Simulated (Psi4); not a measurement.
Si3H8: property calculation

Si3H8, SMILES [SiH3][SiH2][SiH3], computed with PBE/def2-TZVP, RKS (Psi4 1.11).

The geometry comes from this level: PBE0-D4/def2-TZVP.

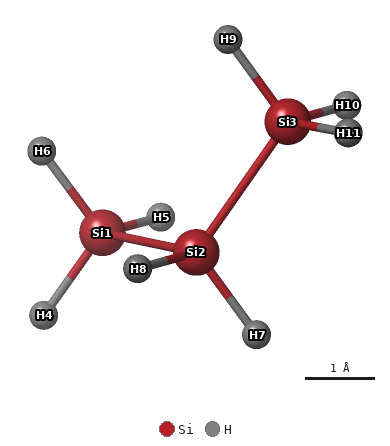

*The input geometry (ball-and-stick view, seen at a tilt; atoms are numbered from 1 in the order of the input).*

Input (calc.inp):
```
memory 1.6 GB

molecule {
  0 1
  Si    -1.292570     1.366730    -0.525270
  Si    -0.462570    -0.807300    -0.296320
  Si     1.631930    -0.774400     0.742750
  H     -2.625850     1.367720    -1.185120
  H     -0.354030     2.180440    -1.344070
  H     -1.422540     2.000090     0.814640
  H     -0.343400    -1.440160    -1.640160
  H     -1.410380    -1.620800     0.516390
  H      1.515950    -0.154940     2.090430
  H      2.583820     0.031780    -0.068050
  H      2.179610    -2.149160     0.894770
  units angstrom
  symmetry c1
}

set puream true
set scf_type df
set dft_radial_points 99
set dft_spherical_points 590
set num_frozen_docc 15

E, wfn = energy('pbe/def2-TZVP', return_wfn=True)
oeprop(wfn, 'DIPOLE', 'QUADRUPOLE', 'MULLIKEN_CHARGES', 'LOWDIN_CHARGES')
```

Launch command:
```bash
psi4 calc.inp calc.out -n 1
```

What the program printed:
```
Psi4 1.11 release

   => Loading Basis Set <=

    Name: DEF2-TZVP
    Role: ORBITAL
    Keyword: BASIS

         ---------------------------------------------------------
                                   SCF
                              RKS Reference
                        1 Threads,   1525 MiB Core
         ---------------------------------------------------------

  ==> Geometry <==

    Molecular point group: c1
    Full point group: C1

    Geometry (in Angstrom), charge = 0, multiplicity = 1:

       Center              X                  Y                   Z               Mass
    ------------   -----------------  -----------------  -----------------  -----------------
         SI          -1.256448996121     1.429751358262    -0.502156879861    27.976926534650
         SI          -0.426448996121    -0.744278641738    -0.273206879861    27.976926534650
         SI           1.668051003879    -0.711378641738     0.765863120139    27.976926534650
         H           -2.589728996121     1.430741358262    -1.162006879861     1.007825032230
         H           -0.317908996121     2.243461358262    -1.320956879861     1.007825032230
         H           -1.386418996121     2.063111358262     0.837753120139     1.007825032230
         H           -0.307278996121    -1.377138641738    -1.617046879861     1.007825032230
         H           -1.374258996121    -1.557778641738     0.539503120139     1.007825032230
         H            1.552071003879    -0.091918641738     2.113543120139     1.007825032230
         H            2.619941003879     0.094801358262    -0.044936879861     1.007825032230
         H            2.215731003879    -2.086138641738     0.917883120139     1.007825032230

  Running in c1 symmetry.

  Rotational constants: A =      0.30340  B =      0.06740  C =      0.05852 [cm^-1]
  Rotational constants: A =   9095.55753  B =   2020.46162  C =   1754.38262 [MHz]
  Nuclear repulsion =  193.117837117706443

  Charge       = 0
  Multiplicity = 1
  Electrons    = 50
  Nalpha       = 25
  Nbeta        = 25

  ==> Algorithm <==

  SCF Algorithm Type is DF.
  DIIS enabled.
  MOM disabled.
  Fractional occupation disabled.
  Guess Type is SAD.
  Energy threshold   = 1.00e-06
  Density threshold  = 1.00e-06
  Integral threshold = 1.00e-12

  ==> Primary Basis <==

  Basis Set: DEF2-TZVP
    Blend: DEF2-TZVP
    Number of shells: 71
    Number of basis functions: 159
    Number of Cartesian functions: 174
    Spherical Harmonics?: true
    Max angular momentum: 3

  ==> DFT Potential <==

   => LibXC <=

    Version 7.1.2

   => Composite Functional: PBE <=

    PBE GGA Exchange-Correlation Functional

    Deriv               =              1
    GGA                 =           TRUE
    Meta                =          FALSE

    Exchange Hybrid     =          FALSE
    MP2 Hybrid          =          FALSE

   => Exchange Functionals <=

    1.0000     XC_GGA_X_PBE

   => Correlation Functionals <=

    1.0000     XC_GGA_C_PBE

   => LibXC Density Thresholds  <==

    XC_GGA_C_PBE:  1.00E-12
    XC_GGA_X_PBE:  1.00E-15

   => Molecular Quadrature <=

    Radial Scheme          =       TREUTLER
    Pruning Scheme         =           NONE
    Nuclear Scheme         =       TREUTLER

    Blocking Scheme        =         OCTREE
    BS radius alpha        =              1
    Pruning alpha          =              1
    Radial Points          =             99
    Spherical Points       =            590
    Total Points           =         608811
    Total Blocks           =           4279
    Max Points             =            256
    Max Functions          =            151
    Weights Tolerance      =       1.00E-15

   => Loading Basis Set <=

    Name: (DEF2-TZVP AUX)
    Role: JKFIT
    Keyword: DF_BASIS_SCF

  ==> Integral Setup <==

  DFHelper Memory: AOs need 0.102 GiB; user supplied 0.102 GiB.
  SCF_SUBTYPE=INCORE selected. In-core MEM_DF algorithm will be used.
  Using in-core AOs.

  ==> MemDFJK: Density-Fitted J/K Matrices <==

    J tasked:                   Yes
    K tasked:                    No
    wK tasked:                   No
    Memory [MiB]:               104
    Algorithm:                 Core
    Schwarz Cutoff:           1E-12
    Mask sparsity (%):       4.3986
    Fitting Condition:        1E-10

   => Auxiliary Basis Set <=

  Basis Set: (DEF2-TZVP AUX)
    Blend: DEF2-UNIVERSAL-JKFIT
    Number of shells: 162
    Number of basis functions: 528
    Number of Cartesian functions: 625
    Spherical Harmonics?: true
    Max angular momentum: 4

  Cached 50.0% of DFT collocation blocks in 1.017 [GiB].

  Minimum eigenvalue in the overlap matrix is 1.6201364697E-03.
  Reciprocal condition number of the overlap matrix is 2.9780104172E-04.
    Using symmetric orthogonalization.

  ==> Pre-Iterations <==

  SCF Guess: Superposition of Atomic Densities via on-the-fly atomic UHF (no occupation information).

   -------------------------
    Irrep   Nso     Nmo
   -------------------------
     A        159     159
   -------------------------
    Total     159     159
   -------------------------

  ==> Iterations <==

                           Total Energy        Delta E     RMS |[F,P]|

   @DF-RKS iter SAD:  -872.29571282913139   -8.72296e+02   0.00000e+00
   @DF-RKS iter   1:  -872.65067573327190   -3.54963e-01   3.94950e-03 ADIIS/DIIS
   @DF-RKS iter   2:  -872.67796392091111   -2.72882e-02   3.46884e-03 ADIIS/DIIS
   @DF-RKS iter   3:  -872.81733909876834   -1.39375e-01   6.38313e-04 ADIIS/DIIS
   @DF-RKS iter   4:  -872.82561001200997   -8.27091e-03   1.27318e-04 ADIIS/DIIS
   @DF-RKS iter   5:  -872.82589639794912   -2.86386e-04   3.46843e-05 DIIS
   @DF-RKS iter   6:  -872.82591481465113   -1.84167e-05   4.82610e-06 DIIS
   @DF-RKS iter   7:  -872.82591515170441   -3.37053e-07   5.42109e-07 DIIS
  Energy and wave function converged.

  ==> Post-Iterations <==

   Electrons on quadrature grid:
      Ntotal   =   49.9999976231 ; deviation = -2.377e-06

    Orbital Energies [Eh]
    ---------------------

    Doubly Occupied:

       1A    -65.398226     2A    -65.398223     3A    -65.397621
       4A     -5.047989     5A     -5.047987     6A     -5.047506
       7A     -3.457973     8A     -3.457877     9A     -3.457460
      10A     -3.457457    11A     -3.457425    12A     -3.457422
      13A     -3.457113    14A     -3.456950    15A     -3.456939
      16A     -0.525888    17A     -0.485605    18A     -0.439902
      19A     -0.333974    20A     -0.323370    21A     -0.313336
      22A     -0.312535    23A     -0.300664    24A     -0.276703
      25A     -0.256136

    Virtual:

      26A     -0.038322    27A     -0.028387    28A     -0.017261
      29A     -0.015659    30A     -0.008404    31A      0.007594
      32A      0.032475    33A      0.033288    34A      0.038877
      35A      0.055437    36A      0.098038    37A      0.111390
      38A      0.124806    39A      0.124925    40A      0.127270
      41A      0.151950    42A      0.154349    43A      0.165705
      44A      0.166794    45A      0.175296    46A      0.188618
      47A      0.246619    48A      0.249504    49A      0.276273
      50A      0.286051    51A      0.288244    52A      0.293987
      53A      0.308809    54A      0.312303    55A      0.312370
      56A      0.324965    57A      0.332731    58A      0.345758
      59A      0.393973    60A      0.413303    61A      0.417046
      62A      0.426505    63A      0.434380    64A      0.470300
      65A      0.519817    66A      0.543090    67A      0.558935
      68A      0.595099    69A      0.613250    70A      0.639052
      71A      0.808646    72A      0.820088    73A      0.823391
      74A      0.828417    75A      0.835410    76A      0.856731
      77A      0.875353    78A      0.890230    79A      0.898228
      80A      0.929711    81A      0.933844    82A      0.946960
      83A      0.966845    84A      0.976529    85A      0.982250
      86A      1.000676    87A      1.003083    88A      1.008301
      89A      1.008657    90A      1.032425    91A      1.038808
      92A      1.064634    93A      1.088960    94A      1.090312
      95A      1.101177    96A      1.121041    97A      1.139186
      98A      1.150370    99A      1.155789   100A      1.216256
     101A      1.256470   102A      1.266049   103A      1.305339
     104A      1.306822   105A      1.310275   106A      1.336173
     107A      1.344711   108A      1.474459   109A      1.514018
     110A      1.519833   111A      1.533667   112A      1.574241
     113A      1.604155   114A      1.708855   115A      1.792642
     116A      1.797116   117A      1.806529   118A      1.814662
     119A      1.839745   120A      1.846104   121A      1.852496
     122A      1.863179   123A      1.863456   124A      1.884012
     125A      1.918690   126A      1.937690   127A      1.953167
     128A      1.954571   129A      1.954701   130A      1.983417
     131A      1.992083   132A      2.190713   133A      2.240969
     134A      2.249435   135A      2.254461   136A      2.281732
     137A      2.290290   138A      2.290876   139A      2.302638
     140A      2.473503   141A      2.580465   142A      2.631796
     143A      2.707565   144A      2.762211   145A      2.788282
     146A      2.796277   147A      2.819014   148A      6.017949
     149A      6.023136   150A      6.032754   151A      6.049449
     152A      6.069068   153A      6.097543   154A      6.114237
     155A      6.219264   156A      6.260750   157A     10.298481
     158A     10.494274   159A     10.508450

    Final Occupation by Irrep:
              A
    DOCC [    25 ]
    NA   [    25 ]
    NB   [    25 ]

  @DF-RKS Final Energy:  -872.82591515170441

   => Energetics <=

    Nuclear Repulsion Energy =            193.1178371177064435
    One-Electron Energy =               -1593.6233419347090603
    Two-Electron Energy =                 592.8797772986279142
    DFT Exchange-Correlation Energy =     -65.2001876333295769
    Empirical Dispersion Energy =           0.0000000000000000
    VV10 Nonlocal Energy =                  0.0000000000000000
    Total Energy =                       -872.8259151517044074

Computation Completed

Properties will be evaluated at   0.000000,   0.000000,   0.000000 [a0]

Properties computed using the SCF density matrix

 Multipole Moments:

 ------------------------------------------------------------------------------------
     Multipole            Electronic (a.u.)      Nuclear  (a.u.)        Total (a.u.)
 ------------------------------------------------------------------------------------

 L = 1.  Multiply by 2.5417464519 to convert [e a0] to [Debye]
 Dipole X            :         -0.4020483            0.3860525           -0.0159958
 Dipole Y            :         -0.7015048            0.6736078           -0.0278970
 Dipole Z            :         -0.2572566            0.2470364           -0.0102202
 Magnitude           :                                                    0.0337425

 ------------------------------------------------------------------------------------

	total time  =         33 seconds =       0.55 minutes

Properties will be evaluated at   0.000000,   0.000000,   0.000000 [a0]
OEProp: No title given, name of density matrix used for the following properties is 'SCF density'

 Multipole Moments:

 ------------------------------------------------------------------------------------
     Multipole            Electronic (a.u.)      Nuclear  (a.u.)        Total (a.u.)
 ------------------------------------------------------------------------------------

 L = 1.  Multiply by 2.5417464519 to convert [e a0] to [Debye]
 Dipole X            :         -0.4020483            0.3860525           -0.0159958
 Dipole Y            :         -0.7015048            0.6736078           -0.0278970
 Dipole Z            :         -0.2572566            0.2470364           -0.0102202
 Magnitude           :                                                    0.0337425

 L = 2.  Multiply by 1.3450342976 to convert [e a0^2] to [Debye ang]
 Quadrupole XX       :       -350.5579537          316.0258282          -34.5321255
 Quadrupole XY       :        166.3578176         -166.2339316            0.1238860
 Quadrupole XZ       :       -127.2699876          127.0185819           -0.2514057
 Quadrupole YY       :       -261.2731150          226.7195964          -34.5535186
 Quadrupole YZ       :         65.9251708          -65.9099604            0.0152104
 Quadrupole ZZ       :       -122.6937905           88.5674528          -34.1263377
 Traceless XX        :       -105.7163340          105.5882024           -0.1281315
 Traceless YY        :        -16.4314953           16.2819706           -0.1495247
 Traceless ZZ        :        122.1478292         -121.8701730            0.2776562

 ------------------------------------------------------------------------------------
  Mulliken Charges: (a.u.)
   Center  Symbol    Alpha    Beta     Spin     Total
       1    SI     6.98542  6.98542  0.00000  0.02916
       2    SI     6.98893  6.98893  0.00000  0.02215
       3    SI     6.98542  6.98542  0.00000  0.02916
       4     H     0.50528  0.50528  0.00000 -0.01055
       5     H     0.50529  0.50529  0.00000 -0.01058
       6     H     0.50529  0.50529  0.00000 -0.01059
       7     H     0.50426  0.50426  0.00000 -0.00852
       8     H     0.50426  0.50426  0.00000 -0.00852
       9     H     0.50529  0.50529  0.00000 -0.01058
      10     H     0.50529  0.50529  0.00000 -0.01059
      11     H     0.50528  0.50528  0.00000 -0.01055

   Total alpha = 25.00000, Total beta = 25.00000, Total charge =  0.00000

  Lowdin Charges: (a.u.)
   Center  Symbol    Alpha    Beta     Spin     Total
       1    SI     6.95575  6.95575  0.00000  0.08850
       2    SI     6.99874  6.99874  0.00000  0.00252
       3    SI     6.95575  6.95575  0.00000  0.08849
       4     H     0.51303  0.51303  0.00000 -0.02607
       5     H     0.51255  0.51255  0.00000 -0.02509
       6     H     0.51255  0.51255  0.00000 -0.02511
       7     H     0.50674  0.50674  0.00000 -0.01348
       8     H     0.50675  0.50675  0.00000 -0.01349
       9     H     0.51255  0.51255  0.00000 -0.02510
      10     H     0.51255  0.51255  0.00000 -0.02510
      11     H     0.51303  0.51303  0.00000 -0.02607

  Total alpha = 25.00000, Total beta = 25.00000, Total charge =  0.00000

    Psi4 run time: 0:00:32.62
```

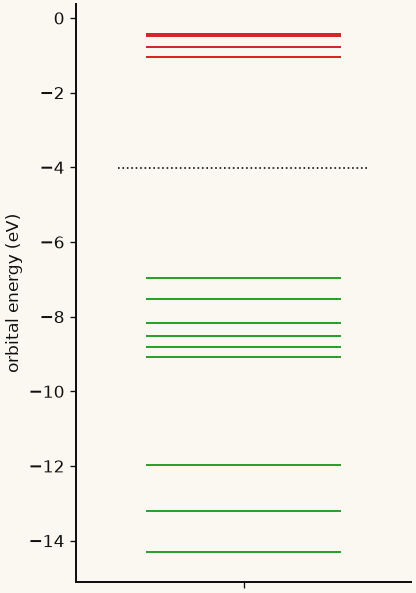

*Orbital energies near the frontier; the dotted line parts filled from empty levels, and levels within 0.02 eV of each other stand side by side.*

Highest filled −6.97 eV, lowest empty −1.04 eV, 5.93 eV apart.

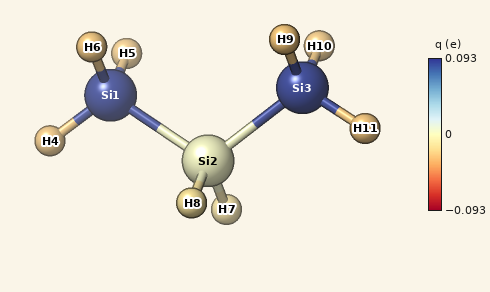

*Löwdin charges, as the colour of each atom (ball-and-stick view, seen at a tilt; atoms are numbered from 1 in the order of the input).*

By element: Si 0.00 to +0.09 and H −0.03 to −0.01 e.

Summary:

- outcome: converged
- total energy: −872.825915 hartree
- basis functions: 159
- HOMO: −6.97 eV
- LUMO: −1.04 eV
- dipole moment: 0.09 D
- hardware: 1 thread of Intel Xeon @ 2.70GHz, 189 GiB of memory available, shared host
- wall time: 35 s
- peak memory: 1.4 GiB
